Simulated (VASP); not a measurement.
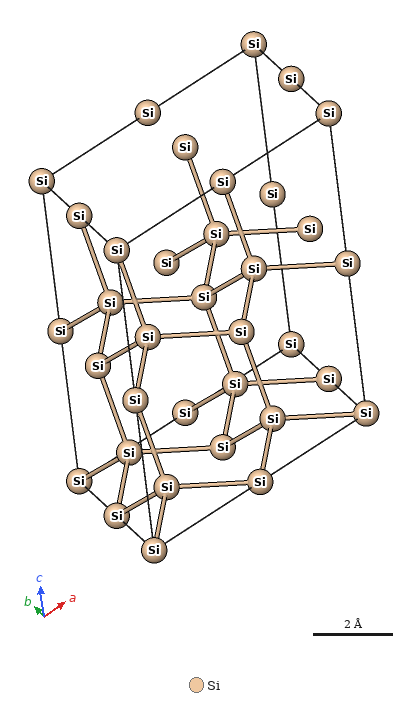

Figure 1. The starting structure (ball-and-stick view of the cell of the calculation, seen slightly off an axis). An atom can appear more than once, as a periodic image. Near neighbours in the periodic cell (some may lie outside the picture): Si has 4 Si at 2.46 Å.

**Molecular dynamics, with input and output: Si (part 1 of 5)**

System: Si (Fd-3m, 16 atoms in the cell).
Method: Kohn-Sham DFT of a periodic cell, PBE, VASP PAW PBE potentials, recommended, no spin polarisation (VASP 6.6.1).

The structure was built on a prototype by a generator; it need not be a known phase. It belongs to a series of runs on one base structure; here: dynamics from the start.

INCAR
```
SYSTEM = Si
PREC     = Accurate       ! precision mode
ENCUT    = 520            ! plane-wave cutoff, eV
EDIFF    = 1E-5           ! SCF threshold, eV
ISMEAR   = -1             ! smearing method
SIGMA    = 0.36           ! smearing width, eV
LREAL    = Auto         
LASPH    = .True.         ! aspherical terms in the spheres
NELM     = 100            ! most SCF steps
ALGO     = Fast           ! electronic algorithm
ISIF     = 2              ! what is computed and relaxed
LWAVE    = .False.        ! write WAVECAR
LCHARG   = .False.        ! write CHGCAR
GGA      = PE             ! functional
NBANDS   = 46             ! bands
IBRION   = 0              ! ionic algorithm
NSW      = 40             ! ionic steps
POTIM    = 1.5            ! step
TEBEG    = 4200.0       
TEEND    = 4200.0       
ISYM     = 0            
NELMIN   = 4            
RANDOM_SEED= 948359 0 0   
MDALGO   = 3            
LANGEVIN_GAMMA= 20
```

KPOINTS
```
Automatic mesh
0
Gamma
  2 2 2
  0 0 0
```

POSCAR
```
Si
1.0
    0.0000000000      5.6889540000      5.6889540000
    5.6889540000      0.0000000000      5.6889540000
    5.6889540000      5.6889540000      0.0000000000
Si
16
Direct
    0.0000000000      0.0000000000      0.0000000000
    0.1250000000      0.1250000000      0.1250000000
    0.0000000000      0.0000000000      0.5000000000
    0.1250000000      0.1250000000      0.6250000000
    0.0000000000      0.5000000000      0.0000000000
    0.1250000000      0.6250000000      0.1250000000
    0.0000000000      0.5000000000      0.5000000000
    0.1250000000      0.6250000000      0.6250000000
    0.5000000000      0.0000000000      0.0000000000
    0.6250000000      0.1250000000      0.1250000000
    0.5000000000      0.0000000000      0.5000000000
    0.6250000000      0.1250000000      0.6250000000
    0.5000000000      0.5000000000      0.0000000000
    0.6250000000      0.6250000000      0.1250000000
    0.5000000000      0.5000000000      0.5000000000
    0.6250000000      0.6250000000      0.6250000000
```

Run as:
```bash
cat potpaw_PBE.64/Si/POTCAR > POTCAR
mpirun -np 1 vasp_std > vasp.out
```

OSZICAR
```
N       E                     dE             d eps       ncg     rms          rms(c)
DAV:   1     0.147996445702E+03    0.14800E+03   -0.23584E+04   736   0.112E+03
DAV:   2    -0.721828717667E+02   -0.22018E+03   -0.20760E+03   910   0.160E+02
DAV:   3    -0.853744304725E+02   -0.13192E+02   -0.12846E+02   968   0.353E+01
DAV:   4    -0.856652121189E+02   -0.29078E+00   -0.28896E+00   888   0.633E+00
DAV:   5    -0.856733925530E+02   -0.81804E-02   -0.81714E-02   888   0.102E+00    0.116E+01
RMM:   6    -0.850550381772E+02    0.61835E+00   -0.28143E-01   736   0.153E+00    0.700E+00
RMM:   7    -0.847400044637E+02    0.31503E+00   -0.76516E-01   750   0.269E+00    0.372E-01
RMM:   8    -0.847554415565E+02   -0.15437E-01   -0.72608E-02   741   0.986E-01    0.202E-01
RMM:   9    -0.847580290244E+02   -0.25875E-02   -0.20261E-02   789   0.481E-01    0.242E-01
RMM:  10    -0.847585553731E+02   -0.52635E-03   -0.30316E-03   762   0.228E-01    0.208E-01
RMM:  11    -0.847590897355E+02   -0.53436E-03   -0.27578E-03   738   0.201E-01    0.393E-01
RMM:  12    -0.847592002679E+02   -0.11053E-03   -0.51073E-04   767   0.960E-02    0.147E-02
RMM:  13    -0.847592098938E+02   -0.96259E-05   -0.13482E-04   720   0.457E-02    0.611E-02
RMM:  14    -0.847592112055E+02   -0.13117E-05   -0.18626E-05   472   0.172E-02
      1 T=  4152. E= -.76172469E+02 F= -.84759211E+02 E0= -.83955285E+02  EK= 0.85867E+01 SP= 0.00E+00 SK= 0.00E+00
       N       E                     dE             d eps       ncg     rms          rms(c)
DAV:   1    -0.846928611396E+02    0.66349E-01   -0.24773E+00   780   0.544E+00    0.695E-01
RMM:   2    -0.847043027982E+02   -0.11442E-01   -0.12593E-01   741   0.140E+00    0.283E-01
RMM:   3    -0.847062487314E+02   -0.19459E-02   -0.22498E-02   808   0.666E-01    0.129E-01
RMM:   4    -0.847065951996E+02   -0.34647E-03   -0.42836E-03   835   0.304E-01    0.639E-02
RMM:   5    -0.847066641506E+02   -0.68951E-04   -0.79519E-04   844   0.131E-01    0.133E-02
RMM:   6    -0.847066845294E+02   -0.20379E-04   -0.20480E-04   797   0.603E-02    0.674E-03
RMM:   7    -0.847066876094E+02   -0.30801E-05   -0.31632E-05   544   0.230E-02
      2 T=  4277. E= -.75861551E+02 F= -.84706688E+02 E0= -.83896495E+02  EK= 0.88451E+01 SP= 0.00E+00 SK= 0.00E+00
       N       E                     dE             d eps       ncg     rms          rms(c)
DAV:   1    -0.845392583491E+02    0.16743E+00   -0.19604E-01   900   0.240E+00    0.350E-01
RMM:   2    -0.845444826171E+02   -0.52243E-02   -0.53358E-02   738   0.835E-01    0.867E-02
RMM:   3    -0.845451273165E+02   -0.64470E-03   -0.68008E-03   796   0.362E-01    0.867E-02
RMM:   4    -0.845452175184E+02   -0.90202E-04   -0.14467E-03   839   0.165E-01    0.676E-02
RMM:   5    -0.845452263282E+02   -0.88097E-05   -0.32809E-04   810   0.771E-02    0.160E-02
RMM:   6    -0.845452358860E+02   -0.95579E-05   -0.97593E-05   705   0.396E-02
      3 T=  4190. E= -.75878673E+02 F= -.84545236E+02 E0= -.83716190E+02  EK= 0.86666E+01 SP= 0.00E+00 SK= 0.00E+00
       N       E                     dE             d eps       ncg     rms          rms(c)
DAV:   1    -0.842868455184E+02    0.25838E+00   -0.11585E-01   916   0.208E+00    0.302E-01
RMM:   2    -0.842906037436E+02   -0.37582E-02   -0.38283E-02   737   0.716E-01    0.669E-02
RMM:   3    -0.842910326785E+02   -0.42893E-03   -0.44347E-03   794   0.298E-01    0.819E-02
RMM:   4    -0.842911001508E+02   -0.67472E-04   -0.94296E-04   845   0.134E-01    0.741E-02
RMM:   5    -0.842910967677E+02    0.33831E-05   -0.21080E-04   769   0.627E-02    0.118E-02
RMM:   6    -0.842911039466E+02   -0.71789E-05   -0.71353E-05   707   0.342E-02
      4 T=  3870. E= -.76287820E+02 F= -.84291104E+02 E0= -.83433256E+02  EK= 0.80033E+01 SP= 0.00E+00 SK= 0.00E+00
       N       E                     dE             d eps       ncg     rms          rms(c)
DAV:   1    -0.839318713980E+02    0.35923E+00   -0.16332E-01   884   0.221E+00    0.298E-01
RMM:   2    -0.839359841854E+02   -0.41128E-02   -0.42064E-02   737   0.749E-01    0.798E-02
RMM:   3    -0.839364370440E+02   -0.45286E-03   -0.50537E-03   788   0.325E-01    0.814E-02
RMM:   4    -0.839364869655E+02   -0.49922E-04   -0.10212E-03   830   0.148E-01    0.622E-02
RMM:   5    -0.839364868432E+02    0.12235E-06   -0.23967E-04   785   0.687E-02    0.103E-02
RMM:   6    -0.839364946867E+02   -0.78436E-05   -0.73479E-05   706   0.363E-02
      5 T=  3669. E= -.76347791E+02 F= -.83936495E+02 E0= -.83039271E+02  EK= 0.75887E+01 SP= 0.00E+00 SK= 0.00E+00
       N       E                     dE             d eps       ncg     rms          rms(c)
DAV:   1    -0.834982598956E+02    0.43823E+00   -0.14524E-01   876   0.216E+00    0.300E-01
RMM:   2    -0.835020014850E+02   -0.37416E-02   -0.38691E-02   737   0.728E-01    0.745E-02
RMM:   3    -0.835024182634E+02   -0.41678E-03   -0.45338E-03   782   0.309E-01    0.754E-02
RMM:   4    -0.835024738622E+02   -0.55599E-04   -0.94216E-04   834   0.141E-01    0.611E-02
RMM:   5    -0.835024769052E+02   -0.30430E-05   -0.20285E-04   799   0.647E-02    0.132E-02
RMM:   6    -0.835024838376E+02   -0.69324E-05   -0.64990E-05   672   0.343E-02
      6 T=  3480. E= -.76304738E+02 F= -.83502484E+02 E0= -.82561430E+02  EK= 0.71977E+01 SP= 0.00E+00 SK= 0.00E+00
       N       E                     dE             d eps       ncg     rms          rms(c)
DAV:   1    -0.829865252353E+02    0.51595E+00   -0.89989E-02   884   0.198E+00    0.250E-01
RMM:   2    -0.829895228026E+02   -0.29976E-02   -0.30601E-02   737   0.632E-01    0.608E-02
RMM:   3    -0.829898279873E+02   -0.30518E-03   -0.34612E-03   791   0.269E-01    0.677E-02
RMM:   4    -0.829898572299E+02   -0.29243E-04   -0.72431E-04   829   0.123E-01    0.541E-02
RMM:   5    -0.829898523546E+02    0.48754E-05   -0.16667E-04   797   0.572E-02    0.129E-02
RMM:   6    -0.829898576854E+02   -0.53308E-05   -0.49751E-05   654   0.299E-02
      7 T=  3380. E= -.76000410E+02 F= -.82989858E+02 E0= -.82000810E+02  EK= 0.69894E+01 SP= 0.00E+00 SK= 0.00E+00
       N       E                     dE             d eps       ncg     rms          rms(c)
DAV:   1    -0.823951065608E+02    0.59475E+00   -0.11417E-01   884   0.207E+00    0.313E-01
RMM:   2    -0.823985633962E+02   -0.34568E-02   -0.35583E-02   737   0.697E-01    0.701E-02
RMM:   3    -0.823989304990E+02   -0.36710E-03   -0.40097E-03   795   0.291E-01    0.768E-02
RMM:   4    -0.823989839345E+02   -0.53436E-04   -0.84773E-04   833   0.133E-01    0.658E-02
RMM:   5    -0.823989850439E+02   -0.11093E-05   -0.19045E-04   799   0.626E-02    0.127E-02
RMM:   6    -0.823989909238E+02   -0.58799E-05   -0.56817E-05   664   0.326E-02
      8 T=  3272. E= -.75631242E+02 F= -.82398991E+02 E0= -.81358425E+02  EK= 0.67677E+01 SP= 0.00E+00 SK= 0.00E+00
       N       E                     dE             d eps       ncg     rms          rms(c)
DAV:   1    -0.817338517379E+02    0.66513E+00   -0.21211E-01   876   0.234E+00    0.304E-01
RMM:   2    -0.817380379235E+02   -0.41862E-02   -0.42972E-02   737   0.773E-01    0.867E-02
RMM:   3    -0.817384595074E+02   -0.42158E-03   -0.52126E-03   794   0.338E-01    0.789E-02
RMM:   4    -0.817384804812E+02   -0.20974E-04   -0.10476E-03   821   0.154E-01    0.492E-02
RMM:   5    -0.817384932112E+02   -0.12730E-04   -0.24359E-04   855   0.697E-02    0.199E-02
RMM:   6    -0.817384990799E+02   -0.58687E-05   -0.52007E-05   645   0.312E-02
      9 T=  3115. E= -.75296616E+02 F= -.81738499E+02 E0= -.80645863E+02  EK= 0.64419E+01 SP= 0.00E+00 SK= 0.00E+00
       N       E                     dE             d eps       ncg     rms          rms(c)
DAV:   1    -0.809919349617E+02    0.74656E+00   -0.13753E-01   868   0.211E+00    0.278E-01
RMM:   2    -0.809954750849E+02   -0.35401E-02   -0.36582E-02   736   0.701E-01    0.760E-02
RMM:   3    -0.809958352722E+02   -0.36019E-03   -0.41390E-03   788   0.298E-01    0.705E-02
RMM:   4    -0.809958709050E+02   -0.35633E-04   -0.84240E-04   826   0.137E-01    0.522E-02
RMM:   5    -0.809958729793E+02   -0.20742E-05   -0.18764E-04   815   0.633E-02    0.147E-02
RMM:   6    -0.809958784662E+02   -0.54869E-05   -0.51986E-05   635   0.320E-02
     10 T=  2908. E= -.74982085E+02 F= -.80995878E+02 E0= -.79847767E+02  EK= 0.60138E+01 SP= 0.00E+00 SK= 0.00E+00
       N       E                     dE             d eps       ncg     rms          rms(c)
DAV:   1    -0.802304882021E+02    0.76538E+00   -0.12730E-01   856   0.202E+00    0.269E-01
RMM:   2    -0.802337958099E+02   -0.33076E-02   -0.33981E-02   737   0.676E-01    0.785E-02
RMM:   3    -0.802341075457E+02   -0.31174E-03   -0.38560E-03   789   0.289E-01    0.800E-02
RMM:   4    -0.802341233232E+02   -0.15777E-04   -0.79596E-04   832   0.133E-01    0.623E-02
RMM:   5    -0.802341162953E+02    0.70279E-05   -0.17858E-04   805   0.607E-02    0.158E-02
RMM:   6    -0.802341215196E+02   -0.52243E-05   -0.56714E-05   675   0.318E-02
     11 T=  2609. E= -.74837838E+02 F= -.80234122E+02 E0= -.79034578E+02  EK= 0.53963E+01 SP= 0.00E+00 SK= 0.00E+00
       N       E                     dE             d eps       ncg     rms          rms(c)
DAV:   1    -0.794528118814E+02    0.78130E+00   -0.11700E-01   884   0.183E+00    0.240E-01
RMM:   2    -0.794555427221E+02   -0.27308E-02   -0.28261E-02   737   0.613E-01    0.649E-02
RMM:   3    -0.794558127602E+02   -0.27004E-03   -0.31798E-03   794   0.261E-01    0.675E-02
RMM:   4    -0.794558384969E+02   -0.25737E-04   -0.63259E-04   826   0.119E-01    0.516E-02
RMM:   5    -0.794558375401E+02    0.95673E-06   -0.14218E-04   794   0.550E-02    0.117E-02
RMM:   6    -0.794558423046E+02   -0.47645E-05   -0.44367E-05   615   0.289E-02
     12 T=  2284. E= -.74733007E+02 F= -.79455842E+02 E0= -.78208696E+02  EK= 0.47228E+01 SP= 0.00E+00 SK= 0.00E+00
       N       E                     dE             d eps       ncg     rms          rms(c)
DAV:   1    -0.787960711826E+02    0.65977E+00   -0.24649E-01   828   0.201E+00    0.278E-01
RMM:   2    -0.787987877032E+02   -0.27165E-02   -0.31672E-02   736   0.674E-01    0.922E-02
RMM:   3    -0.787990666107E+02   -0.27891E-03   -0.40873E-03   783   0.295E-01    0.863E-02
RMM:   4    -0.787991110820E+02   -0.44471E-04   -0.83450E-04   830   0.134E-01    0.619E-02
RMM:   5    -0.787991172579E+02   -0.61759E-05   -0.19436E-04   824   0.620E-02    0.104E-02
RMM:   6    -0.787991203523E+02   -0.30944E-05   -0.49320E-05   636   0.297E-02
     13 T=  2141. E= -.74370336E+02 F= -.78799120E+02 E0= -.77510953E+02  EK= 0.44288E+01 SP= 0.00E+00 SK= 0.00E+00
       N       E                     dE             d eps       ncg     rms          rms(c)
DAV:   1    -0.782638778241E+02    0.53524E+00   -0.16094E-01   876   0.186E+00    0.249E-01
RMM:   2    -0.782663435014E+02   -0.24657E-02   -0.27020E-02   736   0.617E-01    0.840E-02
RMM:   3    -0.782666097807E+02   -0.26628E-03   -0.34299E-03   786   0.272E-01    0.746E-02
RMM:   4    -0.782666329001E+02   -0.23119E-04   -0.68966E-04   835   0.123E-01    0.480E-02
RMM:   5    -0.782666376311E+02   -0.47310E-05   -0.14705E-04   805   0.552E-02    0.100E-02
RMM:   6    -0.782666407988E+02   -0.31677E-05   -0.37958E-05   545   0.272E-02
     14 T=  2359. E= -.73387900E+02 F= -.78266641E+02 E0= -.76945774E+02  EK= 0.48787E+01 SP= 0.00E+00 SK= 0.00E+00
       N       E                     dE             d eps       ncg     rms          rms(c)
DAV:   1    -0.777167122937E+02    0.54993E+00   -0.18855E-01   852   0.202E+00    0.282E-01
RMM:   2    -0.777200384634E+02   -0.33262E-02   -0.35204E-02   736   0.690E-01    0.858E-02
RMM:   3    -0.777203675929E+02   -0.32913E-03   -0.43096E-03   772   0.304E-01    0.844E-02
RMM:   4    -0.777203922340E+02   -0.24641E-04   -0.91966E-04   840   0.140E-01    0.680E-02
RMM:   5    -0.777203844534E+02    0.77806E-05   -0.17785E-04   801   0.606E-02    0.131E-02
RMM:   6    -0.777203888121E+02   -0.43588E-05   -0.56438E-05   661   0.321E-02
     15 T=  2593. E= -.72357509E+02 F= -.77720389E+02 E0= -.76364161E+02  EK= 0.53629E+01 SP= 0.00E+00 SK= 0.00E+00
       N       E                     dE             d eps       ncg     rms          rms(c)
DAV:   1    -0.772622885032E+02    0.45810E+00   -0.21270E-01   820   0.194E+00    0.277E-01
RMM:   2    -0.772651883885E+02   -0.28999E-02   -0.31374E-02   736   0.668E-01    0.821E-02
RMM:   3    -0.772655418776E+02   -0.35349E-03   -0.39937E-03   794   0.291E-01    0.906E-02
RMM:   4    -0.772655934310E+02   -0.51553E-04   -0.80932E-04   854   0.131E-01    0.725E-02
RMM:   5    -0.772655933389E+02    0.92056E-07   -0.17736E-04   785   0.603E-02    0.110E-02
RMM:   6    -0.772655964782E+02   -0.31393E-05   -0.52957E-05   661   0.312E-02
     16 T=  2612. E= -.71863663E+02 F= -.77265596E+02 E0= -.75878448E+02  EK= 0.54019E+01 SP= 0.00E+00 SK= 0.00E+00
       N       E                     dE             d eps       ncg     rms          rms(c)
DAV:   1    -0.769536220766E+02    0.31197E+00   -0.24710E-01   896   0.207E+00    0.281E-01
RMM:   2    -0.769567436081E+02   -0.31215E-02   -0.34319E-02   736   0.686E-01    0.946E-02
RMM:   3    -0.769571183752E+02   -0.37477E-03   -0.45097E-03   788   0.307E-01    0.736E-02
RMM:   4    -0.769571612282E+02   -0.42853E-04   -0.95119E-04   858   0.140E-01    0.493E-02
RMM:   5    -0.769571635930E+02   -0.23648E-05   -0.16163E-04   803   0.589E-02    0.913E-03
RMM:   6    -0.769571679520E+02   -0.43590E-05   -0.46070E-05   575   0.303E-02
     17 T=  2747. E= -.71276233E+02 F= -.76957168E+02 E0= -.75548850E+02  EK= 0.56809E+01 SP= 0.00E+00 SK= 0.00E+00
       N       E                     dE             d eps       ncg     rms          rms(c)
DAV:   1    -0.768333942988E+02    0.12377E+00   -0.23651E-01   888   0.208E+00    0.311E-01
RMM:   2    -0.768365795085E+02   -0.31852E-02   -0.36434E-02   738   0.710E-01    0.100E-01
RMM:   3    -0.768369372324E+02   -0.35772E-03   -0.50571E-03   788   0.317E-01    0.820E-02
RMM:   4    -0.768369740938E+02   -0.36861E-04   -0.10465E-03   848   0.144E-01    0.551E-02
RMM:   5    -0.768369781292E+02   -0.40354E-05   -0.18068E-04   822   0.599E-02    0.111E-02
RMM:   6    -0.768369824912E+02   -0.43620E-05   -0.52403E-05   624   0.299E-02
     18 T=  2950. E= -.70736142E+02 F= -.76836982E+02 E0= -.75413748E+02  EK= 0.61008E+01 SP= 0.00E+00 SK= 0.00E+00
       N       E                     dE             d eps       ncg     rms          rms(c)
DAV:   1    -0.768785534543E+02   -0.41575E-01   -0.26245E-01   824   0.215E+00    0.298E-01
RMM:   2    -0.768821968286E+02   -0.36434E-02   -0.40244E-02   737   0.753E-01    0.961E-02
RMM:   3    -0.768825824468E+02   -0.38562E-03   -0.52777E-03   799   0.334E-01    0.958E-02
RMM:   4    -0.768826157386E+02   -0.33292E-04   -0.10719E-03   856   0.151E-01    0.741E-02
RMM:   5    -0.768826083520E+02    0.73866E-05   -0.22108E-04   804   0.658E-02    0.106E-02
RMM:   6    -0.768826135142E+02   -0.51622E-05   -0.69773E-05   716   0.348E-02
     19 T=  3165. E= -.70337463E+02 F= -.76882614E+02 E0= -.75449310E+02  EK= 0.65452E+01 SP= 0.00E+00 SK= 0.00E+00
       N       E                     dE             d eps       ncg     rms          rms(c)
DAV:   1    -0.770415899690E+02   -0.15898E+00   -0.17040E-01   876   0.202E+00    0.280E-01
RMM:   2    -0.770451351542E+02   -0.35452E-02   -0.36585E-02   736   0.706E-01    0.760E-02
RMM:   3    -0.770454679943E+02   -0.33284E-03   -0.41425E-03   787   0.300E-01    0.831E-02
RMM:   4    -0.770454923031E+02   -0.24309E-04   -0.84181E-04   837   0.137E-01    0.643E-02
```

Timing: the PBE dynamics run behind this (16 atoms in its input) took 31 min of wall time on one MPI rank of Intel Xeon 6975P-C (Granite Rapids). The host was shared with other jobs, which can slow a run.
